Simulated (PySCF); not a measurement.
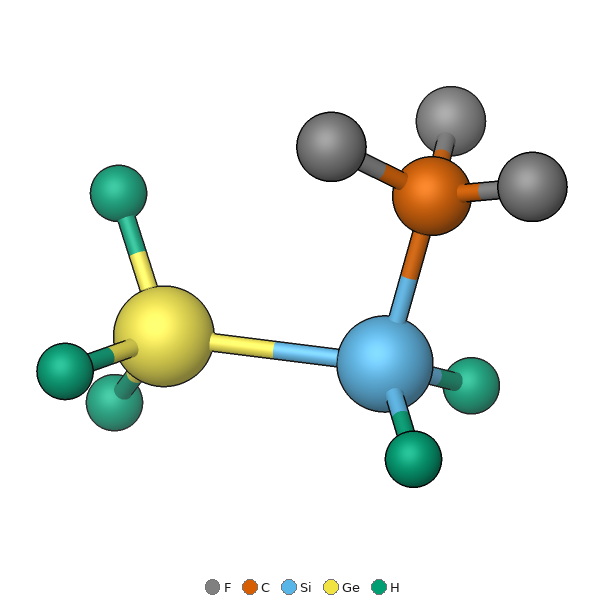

Ball-and-stick drawing of a structure. Every bond is drawn as one stick, whatever its order.

Geometry: a distorted geometry made from a computed GFN2-xTB structure, not a minimum.

Count the atoms of each element.

Answer. CH5F3GeSi, 11 atoms: 1 carbon, 5 hydrogen, 3 fluorine, 1 germanium and 1 silicon.

What is its SMILES?

Answer. FC(F)(F)[SiH2][GeH3]

How many bonds of each kind are drawn?

Answer. 3 C–F, 3 Ge–H, 2 Si–H, 1 C–Si, 1 Ge–Si.

Cost: the PBE0/pcSseg-1 NMR shielding run behind this (11 atoms in its input) needed 19 s (wall time) on one thread (processor not recorded).
